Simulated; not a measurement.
# Phonon branches of CF

A single layer of CF with a hexagonal cell, 3.2 Å from its lowest to its highest nuclei; a = 2.606 Å in the plane. Frequencies computed with PBE from force constants that density-functional perturbation theory gave on 6 × 6 × 1 wavevectors (a plane-wave cutoff of 420 eV and 12 × 12 × 1 k-points). The density of states is smoothed a little.

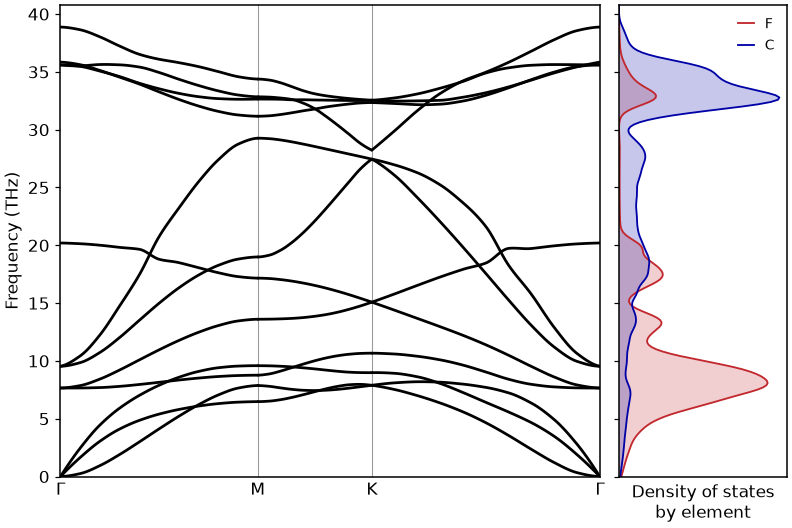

With four atoms in the primitive cell there are 12 branches, three of them acoustic. In the lowest 30 % of the frequency range F has 89 % of the density of states, in the highest quarter C has 87 %. Half of the modes lie below 17.66 THz, and the density of states is highest near 32.77 THz. The zero-point energy comes to 122 meV per atom.

Measured cost: 3.9 min on 8 threads of Arm Neoverse V2, shared host (DFPT phonons, PBE, CF, 4 atoms, k-mesh 12×12×1, cutoff 420 eV, q-mesh 6×6×1).
